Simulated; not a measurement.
# Run report: InHBrCl3, molecular dynamics (part 1 of 3)

System: InHBrCl3.
Method: RHF/def2-SVP.

It belongs to a series of runs on one base structure; here: dynamics from the highest image of the converged band. Figures and captions count atoms from 1; the log counts them from 0 in places.

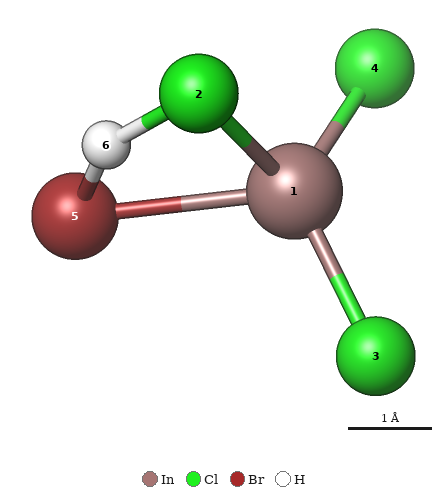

*The starting structure (ball-and-stick view, seen at a tilt; atoms are numbered from 1 in the order of the input). Sticks mark near contacts.*

Input file
```yaml
crystal:
  periodic: [false, false, false]
  atoms:
    - { symbol: In, position_ang: [0.019562, -0.339346, -0.057285] }
    - { symbol: Cl, position_ang: [0.01988, 0.056932, 2.448195] }
    - { symbol: Cl, position_ang: [2.052558, 0.201639, -1.049516] }
    - { symbol: Cl, position_ang: [-2.047163, 0.115966, -1.02188] }
    - { symbol: Br, position_ang: [0.086354, -2.813341, 1.070994] }
    - { symbol: H, position_ang: [0.059309, -1.541651, 2.16539] }
basis:
  gaussian: { orbitals: def2-SVP }
hamiltonian:
  xc: hf
md:
  timestep: 0.5
  n_steps: 200
  ensemble: nve
  temperature: 300.0
  initial_velocities: maxwell_boltzmann
  seed: 10510
```

Launch command:
```bash
dft run input.yaml --threads 2 --pin off --max-ram 3072MiB --backend cpu --events-out ev --progress --plain --runs-dir out
```

The program's output
```
Engine: dft, aarch64-unknown-linux-gnu
Functional definition: HF
  exchange = exact_x
  correlation = 0
1253 factors; integrals over basis functions are off by at most 2.8e-4 eV
mean field evaluation 1: about -112656.2901 eV, gradient 2.2e1 eV
mean field evaluation 2: about -112656.3773 eV, gradient 2.2e1 eV
mean field evaluation 4: about -112658.0372 eV, gradient 1.3e0 eV
mean field evaluation 8: about -112658.0520 eV, gradient 4.7e-5 eV
mean field -112658.05195162 eV, -4140.1070468518 hartree, gradient 3.8e-5 eV, S^2 0.000000; 0 other end points of the search recorded, 0 dependent functions left out
the calculation of the forces begins
reference -112658.05195162 eV, -4140.1070468518 hartree; 54, 54 occupied and 63, 63 virtual orbitals, 1253 factors
md step     0: t =     0.00 fs  T =   300.0 K  F+E_penalty+E_count = -112658.05195162 eV  E_kin = 0.155112 eV  conserved = -112657.89683962 eV  (35 SCF iters)
these checks for a lower state are left out or cut short: starts, cluster_reference, orbital_swaps, neighbouring_geometries, increment
1253 factors; integrals over basis functions are off by at most 3.1e-4 eV
mean field evaluation 16: about -112658.0525 eV, gradient 5.8e-3 eV
mean field -112658.05251507 eV, -4140.1070675582 hartree, gradient 7.2e-5 eV, S^2 0.000000; 0 other end points of the search recorded, 0 dependent functions left out
the calculation of the forces begins
reference -112658.05251507 eV, -4140.1070675582 hartree; 54, 54 occupied and 63, 63 virtual orbitals, 1253 factors
md step     1: t =     0.50 fs  T =   301.1 K  F+E_penalty+E_count = -112658.05251507 eV  E_kin = 0.155682 eV  conserved = -112657.89683337 eV  (35 SCF iters)
[... from here on the SCF iterations and repeated set-up lines of each step are left out, up to the last step ...]
md step     2: t =     1.00 fs  T =   303.9 K  F+E_penalty+E_count = -112658.05394957 eV  E_kin = 0.157127 eV  conserved = -112657.89682292 eV  (35 SCF iters)
md step     3: t =     1.50 fs  T =   308.7 K  F+E_penalty+E_count = -112658.05641367 eV  E_kin = 0.159606 eV  conserved = -112657.89680797 eV  (35 SCF iters)
md step     4: t =     2.00 fs  T =   315.9 K  F+E_penalty+E_count = -112658.06014500 eV  E_kin = 0.163357 eV  conserved = -112657.89678839 eV  (35 SCF iters)
md step     5: t =     2.50 fs  T =   326.3 K  F+E_penalty+E_count = -112658.06546160 eV  E_kin = 0.168697 eV  conserved = -112657.89676502 eV  (35 SCF iters)
md step     6: t =     3.00 fs  T =   340.4 K  F+E_penalty+E_count = -112658.07275283 eV  E_kin = 0.176013 eV  conserved = -112657.89673986 eV  (36 SCF iters)
md step     7: t =     3.50 fs  T =   359.2 K  F+E_penalty+E_count = -112658.08245294 eV  E_kin = 0.185736 eV  conserved = -112657.89671698 eV  (35 SCF iters)
md step     8: t =     4.00 fs  T =   383.5 K  F+E_penalty+E_count = -112658.09498435 eV  E_kin = 0.198281 eV  conserved = -112657.89670321 eV  (35 SCF iters)
md step     9: t =     4.50 fs  T =   413.8 K  F+E_penalty+E_count = -112658.11065631 eV  E_kin = 0.213944 eV  conserved = -112657.89671208 eV  (35 SCF iters)
md step    10: t =     5.00 fs  T =   450.1 K  F+E_penalty+E_count = -112658.12949072 eV  E_kin = 0.232730 eV  conserved = -112657.89676063 eV  (35 SCF iters)
md step    11: t =     5.50 fs  T =   491.5 K  F+E_penalty+E_count = -112658.15097655 eV  E_kin = 0.254104 eV  conserved = -112657.89687226 eV  (35 SCF iters)
md step    12: t =     6.00 fs  T =   535.1 K  F+E_penalty+E_count = -112658.17375412 eV  E_kin = 0.276685 eV  conserved = -112657.89706923 eV  (35 SCF iters)
md step    13: t =     6.50 fs  T =   576.3 K  F+E_penalty+E_count = -112658.19532031 eV  E_kin = 0.297959 eV  conserved = -112657.89736104 eV  (34 SCF iters)
md step    14: t =     7.00 fs  T =   607.7 K  F+E_penalty+E_count = -112658.21194410 eV  E_kin = 0.314222 eV  conserved = -112657.89772256 eV  (34 SCF iters)
md step    15: t =     7.50 fs  T =   620.9 K  F+E_penalty+E_count = -112658.21911785 eV  E_kin = 0.321052 eV  conserved = -112657.89806587 eV  (34 SCF iters)
md step    16: t =     8.00 fs  T =   608.6 K  F+E_penalty+E_count = -112658.21291100 eV  E_kin = 0.314679 eV  conserved = -112657.89823212 eV  (34 SCF iters)
md step    17: t =     8.50 fs  T =   569.1 K  F+E_penalty+E_count = -112658.19228825 eV  E_kin = 0.294248 eV  conserved = -112657.89804069 eV  (35 SCF iters)
md step    18: t =     9.00 fs  T =   511.0 K  F+E_penalty+E_count = -112658.16160337 eV  E_kin = 0.264188 eV  conserved = -112657.89741578 eV  (35 SCF iters)
md step    19: t =     9.50 fs  T =   454.2 K  F+E_penalty+E_count = -112658.13137207 eV  E_kin = 0.234828 eV  conserved = -112657.89654449 eV  (35 SCF iters)
md step    20: t =    10.00 fs  T =   424.3 K  F+E_penalty+E_count = -112658.11523625 eV  E_kin = 0.219361 eV  conserved = -112657.89587508 eV  (36 SCF iters)
md step    21: t =    10.50 fs  T =   440.0 K  F+E_penalty+E_count = -112658.12333534 eV  E_kin = 0.227491 eV  conserved = -112657.89584476 eV  (35 SCF iters)
md step    22: t =    11.00 fs  T =   502.0 K  F+E_penalty+E_count = -112658.15605391 eV  E_kin = 0.259535 eV  conserved = -112657.89651858 eV  (35 SCF iters)
md step    23: t =    11.50 fs  T =   591.1 K  F+E_penalty+E_count = -112658.20315206 eV  E_kin = 0.305626 eV  conserved = -112657.89752616 eV  (35 SCF iters)
md step    24: t =    12.00 fs  T =   678.4 K  F+E_penalty+E_count = -112658.24913920 eV  E_kin = 0.350770 eV  conserved = -112657.89836895 eV  (35 SCF iters)
md step    25: t =    12.50 fs  T =   738.6 K  F+E_penalty+E_count = -112658.28063752 eV  E_kin = 0.381883 eV  conserved = -112657.89875499 eV  (35 SCF iters)
md step    26: t =    13.00 fs  T =   758.7 K  F+E_penalty+E_count = -112658.29094276 eV  E_kin = 0.392264 eV  conserved = -112657.89867836 eV  (34 SCF iters)
md step    27: t =    13.50 fs  T =   739.1 K  F+E_penalty+E_count = -112658.28041945 eV  E_kin = 0.382120 eV  conserved = -112657.89829973 eV  (35 SCF iters)
md step    28: t =    14.00 fs  T =   689.5 K  F+E_penalty+E_count = -112658.25431310 eV  E_kin = 0.356515 eV  conserved = -112657.89779772 eV  (35 SCF iters)
md step    29: t =    14.50 fs  T =   624.3 K  F+E_penalty+E_count = -112658.22008243 eV  E_kin = 0.322783 eV  conserved = -112657.89729928 eV  (35 SCF iters)
md step    30: t =    15.00 fs  T =   558.0 K  F+E_penalty+E_count = -112658.18539079 eV  E_kin = 0.288519 eV  conserved = -112657.89687131 eV  (35 SCF iters)
md step    31: t =    15.50 fs  T =   503.7 K  F+E_penalty+E_count = -112658.15696363 eV  E_kin = 0.260422 eV  conserved = -112657.89654130 eV  (35 SCF iters)
md step    32: t =    16.00 fs  T =   471.4 K  F+E_penalty+E_count = -112658.14005869 eV  E_kin = 0.243739 eV  conserved = -112657.89631974 eV  (35 SCF iters)
md step    33: t =    16.50 fs  T =   468.1 K  F+E_penalty+E_count = -112658.13822279 eV  E_kin = 0.242006 eV  conserved = -112657.89621724 eV  (35 SCF iters)
md step    34: t =    17.00 fs  T =   496.7 K  F+E_penalty+E_count = -112658.15308476 eV  E_kin = 0.256831 eV  conserved = -112657.89625337 eV  (35 SCF iters)
md step    35: t =    17.50 fs  T =   556.2 K  F+E_penalty+E_count = -112658.18404956 eV  E_kin = 0.287591 eV  conserved = -112657.89645837 eV  (35 SCF iters)
md step    36: t =    18.00 fs  T =   640.2 K  F+E_penalty+E_count = -112658.22787505 eV  E_kin = 0.331010 eV  conserved = -112657.89686546 eV  (35 SCF iters)
md step    37: t =    18.50 fs  T =   736.5 K  F+E_penalty+E_count = -112658.27826329 eV  E_kin = 0.380775 eV  conserved = -112657.89748806 eV  (34 SCF iters)
md step    38: t =    19.00 fs  T =   826.9 K  F+E_penalty+E_count = -112658.32581998 eV  E_kin = 0.427541 eV  conserved = -112657.89827923 eV  (35 SCF iters)
md step    39: t =    19.50 fs  T =   889.6 K  F+E_penalty+E_count = -112658.35900883 eV  E_kin = 0.459935 eV  conserved = -112657.89907416 eV  (35 SCF iters)
md step    40: t =    20.00 fs  T =   903.9 K  F+E_penalty+E_count = -112658.36690234 eV  E_kin = 0.467349 eV  conserved = -112657.89955326 eV  (35 SCF iters)
md step    41: t =    20.50 fs  T =   860.3 K  F+E_penalty+E_count = -112658.34410717 eV  E_kin = 0.444794 eV  conserved = -112657.89931292 eV  (36 SCF iters)
md step    42: t =    21.00 fs  T =   770.5 K  F+E_penalty+E_count = -112658.29653120 eV  E_kin = 0.398386 eV  conserved = -112657.89814486 eV  (35 SCF iters)
md step    43: t =    21.50 fs  T =   671.8 K  F+E_penalty+E_count = -112658.24376537 eV  E_kin = 0.347342 eV  conserved = -112657.89642295 eV  (35 SCF iters)
md step    44: t =    22.00 fs  T =   614.3 K  F+E_penalty+E_count = -112658.21277008 eV  E_kin = 0.317626 eV  conserved = -112657.89514363 eV  (35 SCF iters)
md step    45: t =    22.50 fs  T =   634.0 K  F+E_penalty+E_count = -112658.22300487 eV  E_kin = 0.327785 eV  conserved = -112657.89522023 eV  (34 SCF iters)
md step    46: t =    23.00 fs  T =   728.6 K  F+E_penalty+E_count = -112658.27330251 eV  E_kin = 0.376700 eV  conserved = -112657.89660248 eV  (35 SCF iters)
md step    47: t =    23.50 fs  T =   859.2 K  F+E_penalty+E_count = -112658.34258881 eV  E_kin = 0.444260 eV  conserved = -112657.89832847 eV  (34 SCF iters)
md step    48: t =    24.00 fs  T =   975.4 K  F+E_penalty+E_count = -112658.40375494 eV  E_kin = 0.504318 eV  conserved = -112657.89943674 eV  (34 SCF iters)
md step    49: t =    24.50 fs  T =  1041.5 K  F+E_penalty+E_count = -112658.43811658 eV  E_kin = 0.538507 eV  conserved = -112657.89960917 eV  (34 SCF iters)
md step    50: t =    25.00 fs  T =  1048.0 K  F+E_penalty+E_count = -112658.44095250 eV  E_kin = 0.541874 eV  conserved = -112657.89907862 eV  (34 SCF iters)
md step    51: t =    25.50 fs  T =  1006.7 K  F+E_penalty+E_count = -112658.41872412 eV  E_kin = 0.520481 eV  conserved = -112657.89824289 eV  (34 SCF iters)
md step    52: t =    26.00 fs  T =   939.8 K  F+E_penalty+E_count = -112658.38332450 eV  E_kin = 0.485917 eV  conserved = -112657.89740779 eV  (35 SCF iters)
md step    53: t =    26.50 fs  T =   871.4 K  F+E_penalty+E_count = -112658.34728371 eV  E_kin = 0.450549 eV  conserved = -112657.89673459 eV  (35 SCF iters)
md step    54: t =    27.00 fs  T =   821.5 K  F+E_penalty+E_count = -112658.32102766 eV  E_kin = 0.424748 eV  conserved = -112657.89627934 eV  (35 SCF iters)
md step    55: t =    27.50 fs  T =   804.0 K  F+E_penalty+E_count = -112658.31175220 eV  E_kin = 0.415702 eV  conserved = -112657.89605013 eV  (35 SCF iters)
md step    56: t =    28.00 fs  T =   826.0 K  F+E_penalty+E_count = -112658.32315949 eV  E_kin = 0.427083 eV  conserved = -112657.89607615 eV  (27 SCF iters)
md step    57: t =    28.50 fs  T =   887.7 K  F+E_penalty+E_count = -112658.35525607 eV  E_kin = 0.458993 eV  conserved = -112657.89626298 eV  (35 SCF iters)
md step    58: t =    29.00 fs  T =   982.3 K  F+E_penalty+E_count = -112658.40461948 eV  E_kin = 0.507899 eV  conserved = -112657.89672031 eV  (35 SCF iters)
md step    59: t =    29.50 fs  T =  1095.8 K  F+E_penalty+E_count = -112658.46399236 eV  E_kin = 0.566578 eV  conserved = -112657.89741432 eV  (35 SCF iters)
md step    60: t =    30.00 fs  T =  1207.6 K  F+E_penalty+E_count = -112658.52265774 eV  E_kin = 0.624367 eV  conserved = -112657.89829034 eV  (35 SCF iters)
md step    61: t =    30.50 fs  T =  1292.7 K  F+E_penalty+E_count = -112658.56753094 eV  E_kin = 0.668353 eV  conserved = -112657.89917838 eV  (35 SCF iters)
md step    62: t =    31.00 fs  T =  1327.4 K  F+E_penalty+E_count = -112658.58605632 eV  E_kin = 0.686309 eV  conserved = -112657.89974768 eV  (37 SCF iters)
md step    63: t =    31.50 fs  T =  1299.3 K  F+E_penalty+E_count = -112658.57138156 eV  E_kin = 0.671815 eV  conserved = -112657.89956667 eV  (35 SCF iters)
md step    64: t =    32.00 fs  T =  1218.9 K  F+E_penalty+E_count = -112658.52860954 eV  E_kin = 0.630227 eV  conserved = -112657.89838219 eV  (35 SCF iters)
md step    65: t =    32.50 fs  T =  1124.2 K  F+E_penalty+E_count = -112658.47780167 eV  E_kin = 0.581253 eV  conserved = -112657.89654841 eV  (35 SCF iters)
md step    66: t =    33.00 fs  T =  1068.9 K  F+E_penalty+E_count = -112658.44780958 eV  E_kin = 0.552689 eV  conserved = -112657.89512059 eV  (35 SCF iters)
md step    67: t =    33.50 fs  T =  1093.3 K  F+E_penalty+E_count = -112658.46041312 eV  E_kin = 0.565287 eV  conserved = -112657.89512567 eV  (25 SCF iters)
md step    68: t =    34.00 fs  T =  1197.1 K  F+E_penalty+E_count = -112658.51552765 eV  E_kin = 0.618963 eV  conserved = -112657.89656455 eV  (35 SCF iters)
md step    69: t =    34.50 fs  T =  1339.9 K  F+E_penalty+E_count = -112658.59119598 eV  E_kin = 0.692785 eV  conserved = -112657.89841123 eV  (34 SCF iters)
md step    70: t =    35.00 fs  T =  1467.5 K  F+E_penalty+E_count = -112658.65838258 eV  E_kin = 0.758775 eV  conserved = -112657.89960776 eV  (34 SCF iters)
md step    71: t =    35.50 fs  T =  1541.6 K  F+E_penalty+E_count = -112658.69687130 eV  E_kin = 0.797074 eV  conserved = -112657.89979703 eV  (33 SCF iters)
md step    72: t =    36.00 fs  T =  1551.6 K  F+E_penalty+E_count = -112658.70146993 eV  E_kin = 0.802239 eV  conserved = -112657.89923137 eV  (34 SCF iters)
md step    73: t =    36.50 fs  T =  1509.9 K  F+E_penalty+E_count = -112658.67901900 eV  E_kin = 0.780677 eV  conserved = -112657.89834228 eV  (34 SCF iters)
md step    74: t =    37.00 fs  T =  1440.3 K  F+E_penalty+E_count = -112658.64213496 eV  E_kin = 0.744673 eV  conserved = -112657.89746154 eV  (35 SCF iters)
md step    75: t =    37.50 fs  T =  1367.9 K  F+E_penalty+E_count = -112658.60401940 eV  E_kin = 0.707260 eV  conserved = -112657.89675964 eV  (35 SCF iters)
md step    76: t =    38.00 fs  T =  1313.7 K  F+E_penalty+E_count = -112658.57554414 eV  E_kin = 0.679251 eV  conserved = -112657.89629291 eV  (35 SCF iters)
md step    77: t =    38.50 fs  T =  1292.0 K  F+E_penalty+E_count = -112658.56409900 eV  E_kin = 0.668034 eV  conserved = -112657.89606476 eV  (35 SCF iters)
md step    78: t =    39.00 fs  T =  1309.9 K  F+E_penalty+E_count = -112658.57334328 eV  E_kin = 0.677276 eV  conserved = -112657.89606754 eV  (26 SCF iters)
md step    79: t =    39.50 fs  T =  1367.3 K  F+E_penalty+E_count = -112658.60323088 eV  E_kin = 0.706930 eV  conserved = -112657.89630130 eV  (35 SCF iters)
md step    80: t =    40.00 fs  T =  1456.8 K  F+E_penalty+E_count = -112658.65001021 eV  E_kin = 0.753237 eV  conserved = -112657.89677348 eV  (35 SCF iters)
md step    81: t =    40.50 fs  T =  1564.1 K  F+E_penalty+E_count = -112658.70620390 eV  E_kin = 0.808724 eV  conserved = -112657.89747959 eV  (34 SCF iters)
md step    82: t =    41.00 fs  T =  1668.2 K  F+E_penalty+E_count = -112658.76087514 eV  E_kin = 0.862515 eV  conserved = -112657.89836011 eV  (35 SCF iters)
md step    83: t =    41.50 fs  T =  1743.7 K  F+E_penalty+E_count = -112658.80082126 eV  E_kin = 0.901581 eV  conserved = -112657.89924032 eV  (35 SCF iters)
md step    84: t =    42.00 fs  T =  1767.3 K  F+E_penalty+E_count = -112658.81354521 eV  E_kin = 0.913760 eV  conserved = -112657.89978497 eV  (37 SCF iters)
md step    85: t =    42.50 fs  T =  1727.0 K  F+E_penalty+E_count = -112658.79248178 eV  E_kin = 0.892916 eV  conserved = -112657.89956543 eV  (34 SCF iters)
md step    86: t =    43.00 fs  T =  1634.0 K  F+E_penalty+E_count = -112658.74318435 eV  E_kin = 0.844838 eV  conserved = -112657.89834683 eV  (35 SCF iters)
md step    87: t =    43.50 fs  T =  1527.0 K  F+E_penalty+E_count = -112658.68605709 eV  E_kin = 0.789545 eV  conserved = -112657.89651165 eV  (35 SCF iters)
md step    88: t =    44.00 fs  T =  1459.6 K  F+E_penalty+E_count = -112658.64981057 eV  E_kin = 0.754684 eV  conserved = -112657.89512619 eV  (34 SCF iters)
md step    89: t =    44.50 fs  T =  1470.5 K  F+E_penalty+E_count = -112658.65550642 eV  E_kin = 0.760321 eV  conserved = -112657.89518587 eV  (35 SCF iters)
md step    90: t =    45.00 fs  T =  1558.1 K  F+E_penalty+E_count = -112658.70224431 eV  E_kin = 0.805600 eV  conserved = -112657.89664385 eV  (35 SCF iters)
md step    91: t =    45.50 fs  T =  1681.4 K  F+E_penalty+E_count = -112658.76782562 eV  E_kin = 0.869365 eV  conserved = -112657.89846048 eV  (35 SCF iters)
md step    92: t =    46.00 fs  T =  1787.3 K  F+E_penalty+E_count = -112658.82372906 eV  E_kin = 0.924124 eV  conserved = -112657.89960511 eV  (34 SCF iters)
md step    93: t =    46.50 fs  T =  1839.0 K  F+E_penalty+E_count = -112658.85060847 eV  E_kin = 0.950855 eV  conserved = -112657.89975297 eV  (34 SCF iters)
md step    94: t =    47.00 fs  T =  1827.4 K  F+E_penalty+E_count = -112658.84400404 eV  E_kin = 0.944835 eV  conserved = -112657.89916886 eV  (34 SCF iters)
md step    95: t =    47.50 fs  T =  1765.5 K  F+E_penalty+E_count = -112658.81112856 eV  E_kin = 0.912847 eV  conserved = -112657.89828181 eV  (34 SCF iters)
md step    96: t =    48.00 fs  T =  1677.3 K  F+E_penalty+E_count = -112658.76463924 eV  E_kin = 0.867225 eV  conserved = -112657.89741375 eV  (35 SCF iters)
md step    97: t =    48.50 fs  T =  1587.6 K  F+E_penalty+E_count = -112658.71758436 eV  E_kin = 0.820857 eV  conserved = -112657.89672738 eV  (35 SCF iters)
md step    98: t =    49.00 fs  T =  1517.0 K  F+E_penalty+E_count = -112658.68061524 eV  E_kin = 0.784341 eV  conserved = -112657.89627418 eV  (35 SCF iters)
md step    99: t =    49.50 fs  T =  1479.3 K  F+E_penalty+E_count = -112658.66091742 eV  E_kin = 0.764862 eV  conserved = -112657.89605564 eV  (35 SCF iters)
md step   100: t =    50.00 fs  T =  1481.4 K  F+E_penalty+E_count = -112658.66199932 eV  E_kin = 0.765935 eV  conserved = -112657.89606439 eV  (26 SCF iters)
md step   101: t =    50.50 fs  T =  1522.9 K  F+E_penalty+E_count = -112658.68371729 eV  E_kin = 0.787415 eV  conserved = -112657.89630250 eV  (35 SCF iters)
md step   102: t =    51.00 fs  T =  1596.5 K  F+E_penalty+E_count = -112658.72224868 eV  E_kin = 0.825468 eV  conserved = -112657.89678072 eV  (35 SCF iters)
md step   103: t =    51.50 fs  T =  1687.6 K  F+E_penalty+E_count = -112658.77003020 eV  E_kin = 0.872533 eV  conserved = -112657.89749699 eV  (35 SCF iters)
md step   104: t =    52.00 fs  T =  1774.7 K  F+E_penalty+E_count = -112658.81599514 eV  E_kin = 0.917604 eV  conserved = -112657.89839155 eV  (35 SCF iters)
md step   105: t =    52.50 fs  T =  1832.6 K  F+E_penalty+E_count = -112658.84678460 eV  E_kin = 0.947502 eV  conserved = -112657.89928266 eV  (35 SCF iters)
md step   106: t =    53.00 fs  T =  1837.4 K  F+E_penalty+E_count = -112658.84983217 eV  E_kin = 0.950011 eV  conserved = -112657.89982143 eV  (37 SCF iters)
md step   107: t =    53.50 fs  T =  1777.9 K  F+E_penalty+E_count = -112658.81880067 eV  E_kin = 0.919236 eV  conserved = -112657.89956504 eV  (34 SCF iters)
```

The run behind this (6 atoms in its input) took 8.7 min on 2 threads of Arm Neoverse V1, with a peak memory of 0.33 GiB. The host was shared with other jobs. The program was a development build.
